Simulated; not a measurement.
**1T-PbSeTe monolayer in a perpendicular field**

Aim: how the 1T-PbSeTe monolayer screens a field along its normal, and what the field does to its bands. A positive field points along +c.

Calculated with an electronic-structure code; plane-wave DFT, PBE-D3(BJ), built-in PAW (set soft_1); PAW set soft_1.

## (1) Set-up

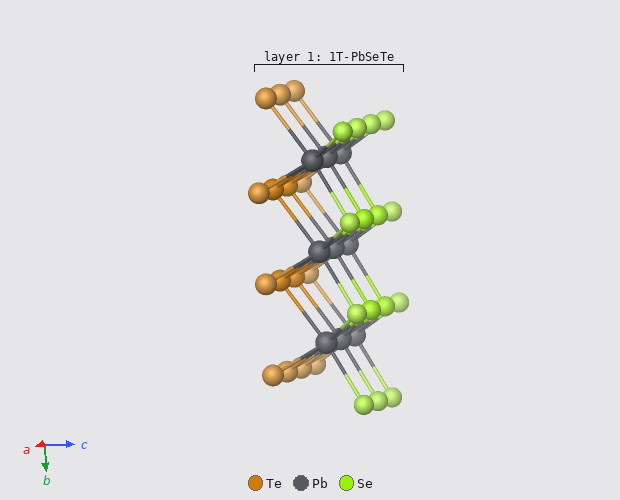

The cell as given, from the side, with the c axis across the page (tellurium orange, lead dark grey, selenium green). 2×2×1 cells are drawn. Some periodic images of atoms are drawn too.

The cell holds 3 atoms: 1 Te, 1 Pb and 1 Se. Cell: a = 3.750 Å, b = 3.750 Å, c = 36.953 Å, α = 90.0°, β = 90.0°, γ = 120.0°. Vacuum lies along c.

## (2) Relaxing the slab

The starting cell is a guess, so the in-plane lattice and the atoms are relaxed first, with the slab cut off from its images along the normal.

The input, input.yaml:

```yaml
crystal:
  lattice:
    - [3.749942, 0.0, 0.0]
    - [-1.874971, 3.2475450347, 0.0]
    - [0.0, 0.0, 36.9533331014]
  atoms:
    - { symbol: Te, position: [0.6666666667, 0.3333333333, 0.4600396926] }
    - { symbol: Pb, position: [0.0, 0.0, 0.5043278309] }
    - { symbol: Se, position: [0.3333333333, 0.6666666667, 0.5399603074] }
  periodic: [true, true, false]
kpoints:
  mp_grid: { grid: [12, 12, 1] }
hamiltonian:
  xc: pbe
  dispersion: d3bj
  pseudopotentials: { kind: paw, paw: { folder: soft_1 } }
scf:
  occupations: { method: fermi_dirac, width: 0.05 }
  convergence: { dr2_threshold: 1.0e-09 }
relax:
  f_tol: 0.004
  max_steps: 90
  cell: {}
output:
  write_potential: true
  write_density: true
  volumetric_format: npy
```

Run with:

```
> dft run input.yaml --threads 2 --pin off --max-ram 3072MiB --backend cpu --events-out ev --progress --plain --runs-dir out
```

Numbers of over 12 decimals in the logs are rounded to 6 here.

The log of the run:

```text
Warning: relax.cell: scf.convergence.dr2_threshold = 1e-9 eV is looser than the 1.78796160008e-10 eV advised for a relaxation that steers and ends on the stress (1e-10 eV for each atom of the cell: 3, times the square of relax.cell.stress_2d_tol = 0.05 N/m over 13.0 Å (the atoms' height at the walk's start and 5 Å past either face), 3.860e-2 GPa, over a crystal's default 0.05). What an SCF threshold leaves in a stress goes as its square root, and in the free energy as the threshold itself, and one threshold admits the most on a small cell: [figures from the program's tests cut] Set scf.convergence.dr2_threshold to 1.78796160008e-10 eV or tighter. [rest of the remark cut]
Engine: dft, x86_64-unknown-linux-gnu
Pseudopotentials: kind: paw
Pseudopotential: Te, paw, valence charge 16, recommended cutoff 420 eV (normal), soft_1/Te.paw
Pseudopotential: Pb, paw, valence charge 14, recommended cutoff 420 eV (normal), soft_1/Pb.paw
Pseudopotential: Se, paw, valence charge 16, recommended cutoff 420 eV (normal), soft_1/Se.paw
Functional definition: PBE
  parameter kappa = 0.804
  parameter beta = 0.066725
  exchange = pbe_x(kappa = kappa, mu = beta*pi^2/3)
  correlation = pbe_c(beta = beta)
Crystal: 3 atoms, lattice volume = 450.022 Å³
Basis set: ecut = 420 eV, 8835 PW (Γ), exchange–correlation on 54×54×500 points (8 copies of the dense FFT grid, shifted against one another)
Bands: 28, of which v1, the nominal top of the filled ones, is band 23 counted from 1 (22 counted from 0)
Symmetry: 6 space group operations
Space group: P3m1 (ITA 156), of the structure as read, at distance tolerance 7.7e-5 Å
k-points: 19 of 144 (time reversal used)
Non-local potential: Te, projectors of the file, l = 0: 2, l = 1: 2, l = 2: 2, l = 3: 1
Non-local potential: Pb, projectors of the file, l = 0: 2, l = 1: 2, l = 2: 2, l = 3: 1
Non-local potential: Se, projectors of the file, l = 0: 2, l = 1: 2, l = 2: 3, l = 3: 1
PAW form: soft (Blöchl's): semilocal exchange-correlation on the pseudo side does not see the compensation charge
PAW one-centre angular grid: Te, 590 points (default); XC on 64 Gauss nodes
PAW one-centre angular grid: Pb, 590 points (default); XC on 64 Gauss nodes
PAW one-centre angular grid: Se, 590 points (default); XC on 64 Gauss nodes
Initial density: superposition of atomic densities (neutral atoms: chi_scale 0, normalization atom)
Initial wavefunctions: pseudopotential atomic-orbital guess
Functional: x = pbe(κ = 0.804, μ = 0.219515), c = pbe(β = 0.066725)
iter 1 solved again at ethr=1.82e-3 eV; its pass at ethr=3.10e-3 eV (dr2=8.36e-1 eV) is discarded
SCF iter   1: F=—  HF=-24356.524082 eV  |F-HF|=—  |Δ(HF+E_count)|=         —  Δρ=1.27e-2  dr2=8.69e-1  ethr=1.82e-3  ⟨swp⟩=1.4  Hψ=5809  notcnv=0
preconditioner: auto → LDOS  [insulator: Δε(μ)=0.139 eV  Ē_g=14.473 eV  σ=0.050 eV  W_gap=0.58  n_scr=20 (ndim 8)  ℏωp=8.9 eV  f_vac=0.805  D(μ)=0.81/eV (n_scr^D=6)  ε∞_Penn≈1.4  β→1.0]
SCF iter   2: F=—  HF=-24356.437501 eV  |F-HF|=—  |Δ(HF+E_count)|=   8.66e-2  Δρ=6.51e-3  dr2=4.80e-1  ethr=1.82e-3  ⟨swp⟩=7.2  Hψ=1778  notcnv=0  defer=1
SCF iter   3: F=—  HF=-24356.322648 eV  |F-HF|=—  |Δ(HF+E_count)|=   1.15e-1  Δρ=1.51e-3  dr2=2.29e-2  ethr=1.04e-3  ⟨swp⟩=4.5  Hψ=1435  notcnv=0  defer=4
SCF iter   4: F=—  HF=-24356.314785 eV  |F-HF|=—  |Δ(HF+E_count)|=   7.86e-3  Δρ=4.21e-4  dr2=2.44e-3  ethr=4.98e-5  ⟨swp⟩=3.9  Hψ=1419  notcnv=0  defer=4
SCF iter   5: F=—  HF=-24356.314520 eV  |F-HF|=—  |Δ(HF+E_count)|=   2.65e-4  Δρ=1.30e-4  dr2=1.87e-4  ethr=5.31e-6  ⟨swp⟩=3.4  Hψ=1055  notcnv=0  defer=4
SCF iter   6: F=—  HF=-24356.314515 eV  |F-HF|=—  |Δ(HF+E_count)|=   5.02e-6  Δρ=3.26e-5  dr2=1.16e-5  ethr=4.06e-7  ⟨swp⟩=2.5  Hψ=1012  notcnv=0  defer=4
SCF iter   7: F=—  HF=-24356.314513 eV  |F-HF|=—  |Δ(HF+E_count)|=   2.04e-6  Δρ=1.18e-5  dr2=9.54e-7  ethr=2.52e-8  ⟨swp⟩=3.2  Hψ=1076  notcnv=0  defer=4
SCF iter   8: F=—  HF=-24356.314490 eV  |F-HF|=—  |Δ(HF+E_count)|=   2.28e-5  Δρ=2.49e-6  dr2=3.35e-8  ethr=2.07e-9  ⟨swp⟩=3.3  Hψ=1044  notcnv=0  defer=4
SCF iter   9: F=—  HF=-24356.314491 eV  |F-HF|=—  |Δ(HF+E_count)|=   4.30e-8  Δρ=9.61e-7  dr2=2.69e-9  ethr=7.28e-11  ⟨swp⟩=3.6  Hψ=1125  notcnv=0  defer=4
SCF iter  10: F=-24356.314491 eV  HF=-24356.314491 eV  |F-HF|=4.17e-9  |Δ(HF+E_count)|=   1.93e-8  Δρ=3.21e-7  dr2=6.00e-10  ethr=2.17e-12  ⟨swp⟩=13.5  Hψ=4269  notcnv=0
SCF 1 converged in 10 iterations: F = -24356.314491 eV  dr2 = 6.00e-10
  greatest PAW one-centre occupation: 1.000 electrons in one spin orbital (limit 2), on the Se atom at site 2 (counted from 0), in its partial waves of l = 2
relax step   1: F+E_penalty+E_count = -24356.31449056 eV  Δ(F+E_penalty+E_count) = +0.000e0 eV  max|allowed force component| = 5.172e0 eV/Å  Δτ_max = 0.0000 Å  P = +18.109 N/m  Ω = 450.022 Å³  fix = [c, alpha, beta]  reactions: c +0.000 N/m  (10 SCF iters, accepted)
Crystal: 3 atoms, lattice volume = 457.757 Å³
Basis set: ecut = 420 eV, 8979 PW (Γ), exchange–correlation on 54×54×500 points (8 copies of the dense FFT grid, shifted against one another)
Initial density: handed on by an earlier stage of this run
Initial wavefunctions: those handed on with the density
iter 1 solved again at ethr=1.76e-4 eV; its pass at ethr=3.10e-3 eV (dr2=8.08e-2 eV) is discarded
SCF iter   1: F=—  HF=-24357.883040 eV  |F-HF|=—  |Δ(HF+E_count)|=         —  Δρ=3.73e-3  dr2=8.19e-2  ethr=1.76e-4  ⟨swp⟩=3.3  Hψ=4354  notcnv=0
preconditioner: auto → LDOS  [metal: Δε(μ)=0.083 eV  Ē_g=14.058 eV  σ=0.050 eV  W_gap=0.39  n_scr=20 (ndim 8)  ℏωp=8.8 eV  f_vac=0.798  D(μ)=1.77/eV (n_scr^D=8)  β→1.0]
SCF iter   2: F=—  HF=-24357.873522 eV  |F-HF|=—  |Δ(HF+E_count)|=   9.52e-3  Δρ=1.28e-3  dr2=7.22e-3  ethr=1.76e-4  ⟨swp⟩=4.7  Hψ=1407  notcnv=0
SCF iter   3: F=—  HF=-24357.873037 eV  |F-HF|=—  |Δ(HF+E_count)|=   4.85e-4  Δρ=4.60e-4  dr2=1.84e-3  ethr=1.57e-5  ⟨swp⟩=3.1  Hψ=1293  notcnv=0
SCF iter   4: F=—  HF=-24357.872362 eV  |F-HF|=—  |Δ(HF+E_count)|=   6.76e-4  Δρ=1.58e-4  dr2=3.10e-4  ethr=4.00e-6  ⟨swp⟩=2.7  Hψ=1166  notcnv=0
SCF iter   5: F=—  HF=-24357.872318 eV  |F-HF|=—  |Δ(HF+E_count)|=   4.36e-5  Δρ=6.27e-5  dr2=2.92e-5  ethr=6.73e-7  ⟨swp⟩=2.5  Hψ=804  notcnv=0
SCF iter   6: F=—  HF=-24357.872317 eV  |F-HF|=—  |Δ(HF+E_count)|=   9.60e-7  Δρ=1.14e-5  dr2=2.52e-6  ethr=6.34e-8  ⟨swp⟩=3.3  Hψ=1028  notcnv=0
SCF iter   7: F=—  HF=-24357.872297 eV  |F-HF|=—  |Δ(HF+E_count)|=   2.02e-5  Δρ=3.90e-6  dr2=1.33e-7  ethr=5.48e-9  ⟨swp⟩=3.6  Hψ=1157  notcnv=0
SCF iter   8: F=—  HF=-24357.872297 eV  |F-HF|=—  |Δ(HF+E_count)|=   9.08e-8  Δρ=1.02e-6  dr2=6.76e-9  ethr=2.88e-10  ⟨swp⟩=3.5  Hψ=978  notcnv=0
[...]
relax step   3: F+E_penalty+E_count = -24358.46878671 eV  Δ(F+E_penalty+E_count) = -5.965e-1 eV  max|allowed force component| = 8.398e-1 eV/Å  Δτ_max = 0.1273 Å  P = +3.435 N/m  Ω = 479.837 Å³  energy of the carried Pulay correction = -1.079e-3 eV  fix = [c, alpha, beta]  reactions: c +0.000 N/m  (8 SCF iters, accepted)
[... from here on, the SCF cycles and remarks between the steps are left out ...]
relax step   4: F+E_penalty+E_count = -24358.58839954 eV  Δ(F+E_penalty+E_count) = -1.196e-1 eV  max|allowed force component| = 3.064e-1 eV/Å  Δτ_max = 0.0566 Å  P = +0.950 N/m  Ω = 498.664 Å³  energy of the carried Pulay correction = -1.716e-3 eV  fix = [c, alpha, beta]  reactions: c +0.000 N/m  (9 SCF iters, accepted)
relax step   5: F+E_penalty+E_count = -24358.60943936 eV  Δ(F+E_penalty+E_count) = -2.104e-2 eV  max|allowed force component| = 1.338e-1 eV/Å  Δτ_max = 0.0762 Å  P = -0.264 N/m  Ω = 503.749 Å³  energy of the carried Pulay correction = -1.883e-3 eV  fix = [c, alpha, beta]  reactions: c -0.000 N/m  (10 SCF iters, accepted)
relax step   6: F+E_penalty+E_count = -24358.61498673 eV  Δ(F+E_penalty+E_count) = -5.547e-3 eV  max|allowed force component| = 1.294e-1 eV/Å  Δτ_max = 0.0500 Å  P = -0.378 N/m  Ω = 499.973 Å³  energy of the carried Pulay correction = -1.759e-3 eV  fix = [c, alpha, beta]  reactions: c -0.000 N/m  (9 SCF iters, accepted)
relax step   7: F+E_penalty+E_count = -24358.62040875 eV  Δ(F+E_penalty+E_count) = -5.422e-3 eV  max|allowed force component| = 2.388e-1 eV/Å  Δτ_max = 0.0842 Å  P = -0.299 N/m  Ω = 489.384 Å³  energy of the carried Pulay correction = -1.406e-3 eV  fix = [c, alpha, beta]  reactions: c -0.000 N/m  (9 SCF iters, accepted)
relax step   8: F+E_penalty+E_count = -24358.62565522 eV  Δ(F+E_penalty+E_count) = -5.246e-3 eV  max|allowed force component| = 5.985e-2 eV/Å  Δτ_max = 0.0169 Å  P = -0.175 N/m  Ω = 486.153 Å³  energy of the carried Pulay correction = -1.297e-3 eV  fix = [c, alpha, beta]  reactions: c -0.000 N/m  (8 SCF iters, accepted)
relax step   9: F+E_penalty+E_count = -24358.62647671 eV  Δ(F+E_penalty+E_count) = -8.215e-4 eV  max|allowed force component| = 6.383e-3 eV/Å  Δτ_max = 0.0055 Å  P = -0.018 N/m  Ω = 483.408 Å³  energy of the carried Pulay correction = -1.203e-3 eV  fix = [c, alpha, beta]  reactions: c -0.000 N/m  (7 SCF iters, accepted)
relax step  10: F+E_penalty+E_count = -24358.62651419 eV  Δ(F+E_penalty+E_count) = -3.748e-5 eV  max|allowed force component| = 1.187e-3 eV/Å  Δτ_max = 0.0029 Å  P = +0.002 N/m  Ω = 482.722 Å³  energy of the carried Pulay correction = -1.179e-3 eV  fix = [c, alpha, beta]  reactions: c +0.000 N/m  (6 SCF iters, accepted)
Initial wavefunctions: pseudopotential atomic-orbital guess (no wavefunctions were taken with the density)
iter 1 solved again at ethr=2.29e-6 eV; its pass at ethr=3.10e-3 eV (dr2=1.05e-3 eV) is discarded
SCF iter   1: F=—  HF=-24358.612426 eV  |F-HF|=—  |Δ(HF+E_count)|=         —  Δρ=2.93e-4  dr2=1.37e-5  ethr=2.29e-6  ⟨swp⟩=4.7  Hψ=5603  notcnv=0
preconditioner: auto → LDOS  [metal: Δε(μ)=0.049 eV  Ē_g=13.038 eV  σ=0.050 eV  W_gap=0.24  n_scr=20 (ndim 8)  ℏωp=8.6 eV  f_vac=0.782  D(μ)=3.17/eV (n_scr^D=12)  β→1.0]
SCF iter   2: F=—  HF=-24358.627328 eV  |F-HF|=—  |Δ(HF+E_count)|=   1.49e-2  Δρ=1.43e-5  dr2=3.53e-6  ethr=2.97e-8  ⟨swp⟩=4.5  Hψ=1376  notcnv=0
SCF iter   3: F=—  HF=-24358.627271 eV  |F-HF|=—  |Δ(HF+E_count)|=   5.67e-5  Δρ=8.14e-6  dr2=5.75e-7  ethr=7.67e-9  ⟨swp⟩=3.3  Hψ=1063  notcnv=0
SCF iter   4: F=—  HF=-24358.627303 eV  |F-HF|=—  |Δ(HF+E_count)|=   3.22e-5  Δρ=3.17e-6  dr2=1.81e-7  ethr=1.25e-9  ⟨swp⟩=2.4  Hψ=855  notcnv=0
SCF iter   5: F=—  HF=-24358.627303 eV  |F-HF|=—  |Δ(HF+E_count)|=   4.11e-7  Δρ=1.36e-6  dr2=3.01e-8  ethr=3.94e-10  ⟨swp⟩=2.3  Hψ=838  notcnv=0
SCF iter   6: F=—  HF=-24358.627303 eV  |F-HF|=—  |Δ(HF+E_count)|=   7.39e-7  Δρ=5.53e-7  dr2=6.13e-9  ethr=6.55e-11  ⟨swp⟩=2.7  Hψ=844  notcnv=0
SCF iter   7: F=-24358.627304 eV  HF=-24358.627304 eV  |F-HF|=2.97e-8  |Δ(HF+E_count)|=   6.12e-7  Δρ=1.37e-7  dr2=1.76e-10  ethr=2.17e-12  ⟨swp⟩=14.6  Hψ=4440  notcnv=0
SCF 11 converged in 7 iterations: F = -24358.627304 eV  dr2 = 1.76e-10
relax step  11: F+E_penalty+E_count = -24358.62730411 eV  Δ(F+E_penalty+E_count) = -7.899e-4 eV  max|allowed force component| = 1.173e-3 eV/Å  Δτ_max = 0.0000 Å  P = -0.008 N/m  Ω = 482.722 Å³  fix = [c, alpha, beta]  reactions: c -0.000 N/m  stress off target by 7.91e-3 N/m on what of the cell is left free  SCF on the basis re-selected at this cell (its energy is not comparable with the rows above)  (7 SCF iters)
basis re-selected at this cell: Δ(F+E_penalty+E_count) = -7.899e-4 eV, ΔP = -0.010 N/m vs the last step (what re-selecting the basis moved, of the pressure what is left beyond the Pulay correction that the steps carried, after the strain that the cell walked since its last selection, with what the two solves' SCF thresholds leave and, on support functions, any second-order correction that the steps lacked; it is no m [...]
WARN: The input density's exchange-correlation potential varies sharply where the density is thin. Do not read a vacuum level from v_tot or v_xc, or from such a field of the output density. On a cell that repeats whose density bears no net charge and no dipole along the vacuum's axis use v_es (v_loc + v_h of the components); under efield.dipole_correction with no amplitude use v_es + v_field, which holds any external [...]
SCF converged after 7 iterations
Free energy (F): -24358.627304 eV
Harris-Foulkes:  -24358.627304 eV  (|F-HF|=2.97e-8)
Internal energy: -24358.601397 eV  (E = F + TS)
E sigma→0 (E₀):  -24358.614351 eV
Entropy (-TS):   -0.025907 eV (-8.636 meV/atom)
Fermi energy:    -5.396920 eV
--- Per-component energies (eV) ---
  E_band       = -1327.722344
  E_kinetic    = 574.392528
  E_local      = -111358.105392  (includes V_loc(G=0)·N_el)
  E_nonlocal   = 17.329376
  E_hartree    = 55310.346944
  E_xc         = -411.362694
  E_vxc        = -327.604819  (∫ρ·V_xc dr)
  E_paw        = -17195.082668  (= ΣΔE_a)
  E_vpaw       = -854.427275  (= ΣTr[D̂ρ^β])
  E_aug_tail   = -0.000286  (compensation charges beyond the density's cutoff)
  E_ewald      = 48704.705086
  E_disp       = -0.824291  (pairwise vdW)
  E_smearing   = -0.025907  (= −TS)
  E_closure    = 0.000000  (closes the sum)
  Σ components = -24358.627304   (vs F -24358.627304, Δ=0.00e0)
--- Forces (eV/Å), atoms counted from 1 ---
  atom   1  Te     0.00000000     0.00000000     0.00117300
  atom   2  Pb     0.00000000     0.00000000    -0.00087674
  atom   3  Se    -0.00000000    -0.00000000    -0.00029567
  max |Σ_I F_I| component: 5.82e-7 eV/Å
--- 2D stress c σ (N/m, compression-positive) ---
       -0.007905      -0.000000       0.000000
       -0.000000      -0.007905      -0.000000
        0.000000      -0.000000      -0.000000
  P = ½ c Tr σ = -0.0079 N/m
--- Band table (eV; the first three rows and the last of 19) ---
  k-point 0: bands = [... 19 lower, -5.8231, -5.8231, -5.1151, -4.4435, -4.4435, -2.0263, -0.7877, -0.7877, ... 1 higher]
  k-point 1: bands = [... 19 lower, -6.3843, -5.9226, -5.1520, -4.6221, -4.5382, -1.7052, -1.2229, -0.7089, ... 1 higher]
  k-point 2: bands = [... 19 lower, -7.1331, -6.1774, -6.0677, -4.7670, -4.5934, -1.9958, -0.9428, -0.5799, ... 1 higher]
  k-point 18: bands = [... 19 lower, -8.5341, -8.4862, -7.0266, -6.4413, -5.7668, -2.0745, -1.9667, -0.4631, ... 1 higher]
  the weakly bound empty levels are not read free of the cell's end (no_gap_told)
--- Relaxed structure (10 steps of the walk, 10 accepted, 1 SCFs on fresh bases) ---
  F+E_penalty+E_count = -24358.62730411 eV   max|allowed force component| = 1.173e-3 eV/Å   (the final SCF, on the basis selected at the relaxed cell)
  cell:  # Å, volume = 482.7224 Å³
    - [3.883798, 9.907306924647824e-18, 0]
    - [-1.941899, 3.363467, 0]
    - [0, 0, 36.9533331014]
  atoms:
    - { symbol: Te, position: [0.666667, 0.333333, 0.444248] }
    - { symbol: Pb, position: [0, 0, 0.507317] }
    - { symbol: Se, position: [0.333333, 0.666667, 0.552763] }
```

The job ended after 71 s (2 threads of Intel Xeon 6975P-C (Granite Rapids), shared host; peak memory 0.83 GiB).

Step by step:

| step | energy less that of the first step (eV) | largest force component (eV/Å) | volume (Å³) |
| --- | --- | --- | --- |
| 1 | 0.0000 | 5.1716 | 450.02 |
| 2 | -1.5578 | 2.3882 | 457.76 |
| 3 | -2.1543 | 0.8398 | 479.84 |
| 4 | -2.2739 | 0.3064 | 498.66 |
| 5 | -2.2949 | 0.1338 | 503.75 |
| 6 | -2.3005 | 0.1294 | 499.97 |
| 7 | -2.3059 | 0.2388 | 489.38 |
| 8 | -2.3112 | 0.0598 | 486.15 |
| 9 | -2.3120 | 0.0064 | 483.41 |
| 10 | -2.3120 | 0.0012 | 482.72 |
| 11* | -2.3128 | 0.0012 | 482.72 |

Relaxation steps marked * repeat the geometry before them on a plane-wave basis chosen anew for their cell, so energy and pressure can jump there.

The run keeps the 6 symmetry operations that it works with, so distortions that break them were not tested.

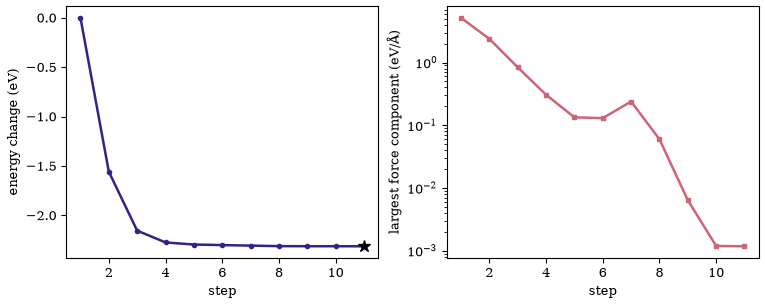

Energy and largest force along the relaxation. Stars mark steps on a basis chosen anew.

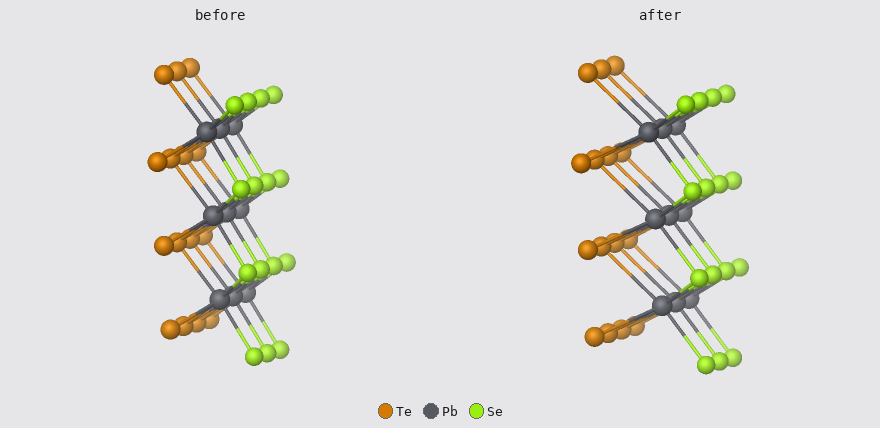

The structure before and after the relaxation, drawn at the same scale.

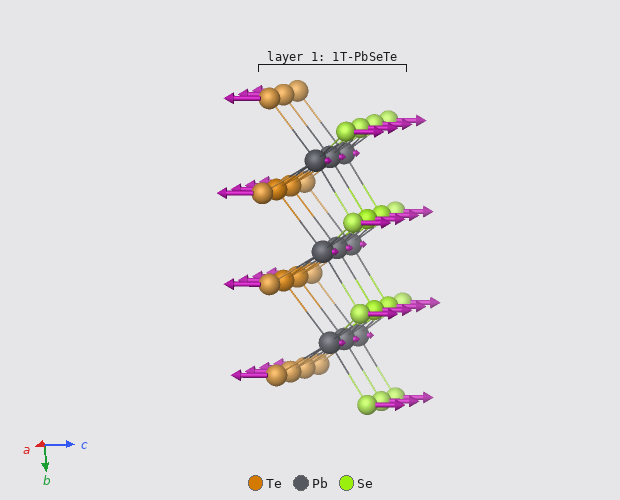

Displacements in the relaxation, exaggerated, measured against the changing cell; the longest in the cell stands for 0.58 Å. 2×2×1 cells are drawn. Some periodic images of atoms are drawn too.

| cell as run | before | after | change |
| --- | --- | --- | --- |
| a (Å) | 3.750 | 3.884 | +3.6 % |
| b (Å) | 3.750 | 3.884 | +3.6 % |

The atoms that moved most (Å, along periodic axes as changes of fractional coordinates times the final cell, across vacuum about the mean position):

| atom | dx | dy | dz | length |
| --- | --- | --- | --- | --- |
| Te1 | 0.000 | 0.000 | -0.584 | 0.584 |
| Se3 | 0.000 | 0.000 | 0.473 | 0.473 |
| Pb2 | 0.000 | 0.000 | 0.110 | 0.110 |

The relaxed structure:

```xyz
3
Lattice="3.8838 0.0000 0.0000 -1.9419 3.3635 0.0000 0.0000 0.0000 36.9533" Properties=species:S:1:pos:R:3
Te    1.9419    1.1212   16.4165
Pb    0.0000    0.0000   18.7470
Se    0.0000    2.2423   20.4264
```

Numbers from this step:

```
energy at zero smearing : -24358.6144 eV
```

The lattice constant a goes from 3.750 to 3.884 Å.

(Part 1 of 2 ends here.)

[Logs are printed without paths, hosts, clocks, repeated set-up lines and the standing remarks that a program may print on its own settings, such as how far it seeks lower states.]

[Hosts, paths, dates, database ids (printed as entryN), source tags and the programs' standing remarks are cut or masked in the printed files.]

[Maps of the electrostatic potential energy from the program leave out the sawtooth potential of an applied field or a dipole correction, so their vacuum need not be flat; planar profiles and work functions include it.]
